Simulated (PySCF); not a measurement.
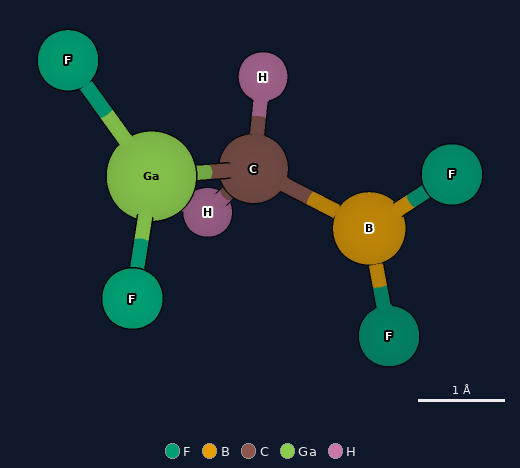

The structure as given in the input (ball-and-stick view, seen at a tilt). Sticks mark near contacts. Bond lengths as drawn: B–C 1.55 Å, B–F 1.32 Å, C–Ga 1.94 Å, C–H 1.10 Å and F–Ga 1.74 Å.

## Core-level calculation, with input and output: CH$_{2}$BF$_{4}$Ga

System: CH$_{2}$BF$_{4}$Ga.
Method: delta-SCF UKS SCAN, pcX-2 on the ionised atom, pcseg-1 elsewhere, non-relativistic (PySCF 2.14.0).

It belongs to a series of runs on one base structure; here: no relativity. Figures and captions count atoms from 1; the log counts them from 0 in places.

What the program printed:
```
ground state, core basis on atom 0 (F), 152 functions
  cycle   1  E = -2387.97547596  |g| = 1.08e+00
  cycle   2  E = -2387.29953693  |g| = 2.29e+00
  cycle   3  E = -2388.15921843  |g| = 3.23e-01
  cycle   4  E = -2388.18167390  |g| = 6.98e-02
  cycle   5  E = -2388.18263017  |g| = 1.39e-02
  cycle   6  E = -2388.18264778  |g| = 9.32e-03
  cycle   7  E = -2388.18266043  |g| = 1.32e-03
  cycle   8  E = -2388.18266081  |g| = 6.74e-04
  cycle   9  E = -2388.18266255  |g| = 1.74e-04
  E(ground) = -2388.42473800 Eh
hole in F 1s of atom 0
  cycle   1  E = -2361.82305680  |g| = 2.57e+00
[... 52 cycles left out ...]
  cycle   1  E = -2361.87714987  |g| = 2.58e+00
  cycle   2  E = -2361.83431503  |g| = 2.14e+00
  cycle   3  E = -2362.71964722  |g| = 4.09e-01
  cycle   4  E = -2362.68691801  |g| = 4.99e-01
  cycle   5  E = -2362.77683656  |g| = 9.61e-02
  cycle   6  E = -2362.78039894  |g| = 3.82e-02
  cycle   7  E = -2362.78118321  |g| = 9.63e-03
  cycle   8  E = -2362.78120935  |g| = 3.32e-03
  cycle   9  E = -2362.78121239  |g| = 5.90e-04
  cycle  10  E = -2362.78121344  |g| = 2.09e-04
  E(ion) = -2363.03160949 Eh   <S^2> = 0.7571   hole on atom = 1.000   binding energy = 690.928 eV
```

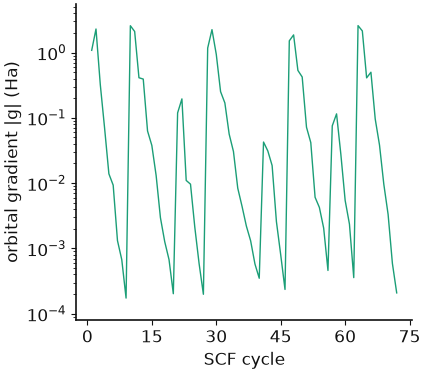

Convergence of the self-consistent field: orbital gradient |g| against the SCF cycle. All cycles printed in the log are drawn one after another.

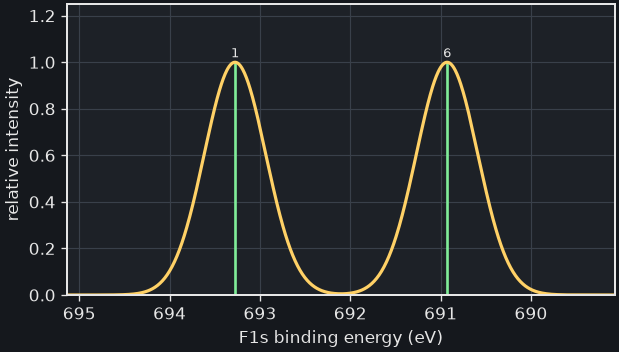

F1s binding energies by ΔSCF of the atoms computed, labelled by atom number, with a Gaussian envelope of 0.8 eV full width. They run from 690.93 eV (atom 6) to 693.28 eV (atom 1).

This output came from the following input.

Input file:
```
{"job": {"kind": "xps", "x2c": false}, "charge": 0, "multiplicity": 1}
F     -2.054953     0.505471    -1.087126
B     -1.441416    -0.092185    -0.084857
F     -2.079672    -0.119214     1.073221
C     -0.024892    -0.703040    -0.245186
Ga     1.323565     0.558105     0.359997
F      1.302740     2.261566    -0.011423
F      2.695559     0.086275     1.326357
H      0.212213    -0.908575    -1.300505
H      0.124915    -1.606168     0.363555
```

The first line tells a small driver script what to run in PySCF; the rest is the geometry in Å.

Run as:
```bash
OMP_NUM_THREADS=1 python <driver script> task.json out
```

Key numbers:

| quantity | value |
| --- | --- |
| outcome | converged |
| hardware | 1 CPU thread, shared host |
| wall time | 21 s |
| peak memory | 0.58 GiB |

Hardware: one thread of Arm Neoverse V2. The machine was shared with other jobs.
